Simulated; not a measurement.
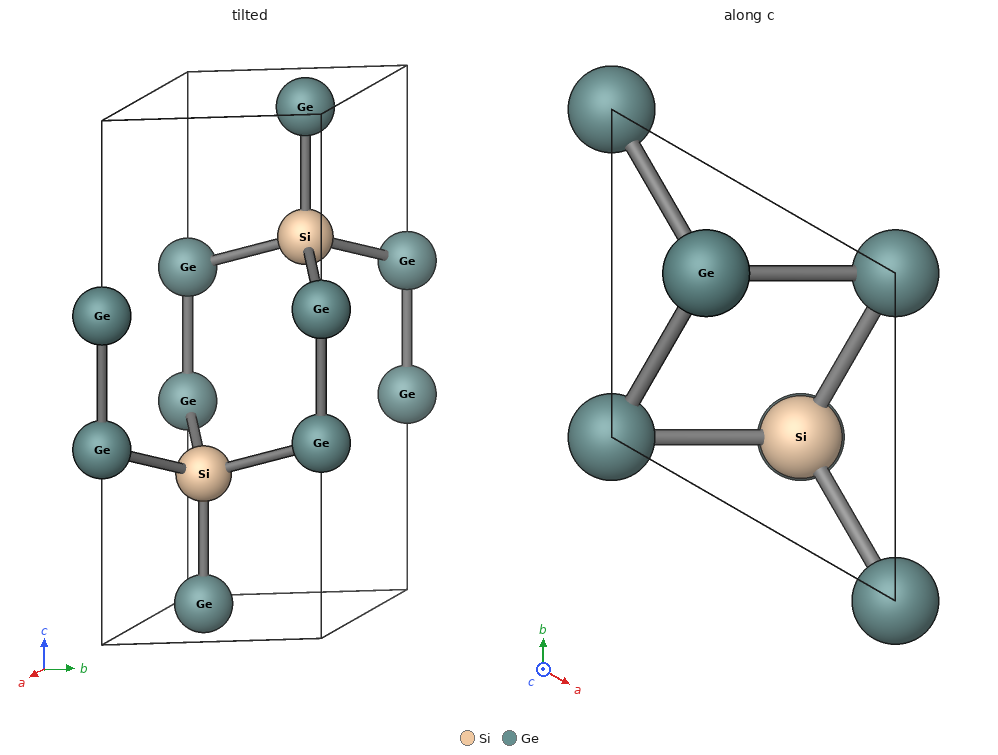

Shown here is a ball-and-stick view of the crystal, taken slightly off an axis and along the c axis. Atoms at the boundary of the conventional unit cell (the box) are drawn once for each face, edge or corner they touch.

SiGe₂, space group P-3m1 (No. 164), a = 3.954 Å, b = 3.954 Å, c = 9.656 Å, α = 90.00°, β = 90.00°, γ = 120.00°. The initial geometry was a structure type filled with these elements by a generator (whether the compound takes this form wasn't checked). Earlier steps of the study may have refined or changed the cell and positions. It went into a calculation with the program.

This one geometry was computed with an electronic-structure code (DFT, plane waves, PAW) at five levels of theory: PBE0, HSE06, r2SCAN, PBE and PBE with spin-orbit coupling. It was relaxed beforehand with r2SCAN.

Which level gives the highest pressure at this volume, and what does that say about its equilibrium volume?

Highest: PBE (2.6 GPa) and PBE with spin-orbit coupling (2.6 GPa), which points to the largest equilibrium volume. Lowest, with the smallest volume: PBE0 (0.1 GPa), HSE06 (0.3 GPa) and r2SCAN (0.0 GPa). Levels within 0.5 GPa of each other can't be told apart.

How does the band gap change with the level of theory?

PBE with spin-orbit coupling: a gap of 0.45 eV, indirect; PBE: a gap of 0.55 eV, indirect; r2SCAN: a gap of 0.74 eV, indirect; HSE06: a gap of 1.04 eV, indirect; PBE0: a gap of 1.66 eV, indirect.

Collect the results in a table.

| level | cutoff (eV) | k-mesh of the run's cell | gap (eV) | pressure (GPa) |
| --- | --- | --- | --- | --- |
| PBE0 | 420 | 6×6×2 | 1.66 | 0.1 |
| HSE06 | 420 | 6×6×2 | 1.04 | 0.3 |
| r2SCAN | 500 | 12×12×4 | 0.74 | 0.0 |
| PBE | 420 | 12×12×4 | 0.55 | 2.6 |
| PBE with spin-orbit coupling | 420 | 12×12×4 | 0.45 | 2.6 |

Gaps are taken on the k-mesh, the band path or extra points of each run.

Time and hardware: 5 timed runs behind this (inputs of 6 atoms) needed 6.5 s to 1.9 min of wall time each (median 34 s), on 4 threads of Arm Neoverse V2. Among them: PBE band structure, 6.5 s; r2SCAN single point, 11 s; HSE06 single point, 76 s; PBE0 single point, 1.9 min. Launch command: `dft run input.yaml --threads 4 --pin off --max-ram 6451MiB --backend cpu --events-out ev --progress --plain --runs-dir out`. The times give a sense of scale, and aren't a controlled comparison. The hosts were shared, so the times are rough. The program was a development build.
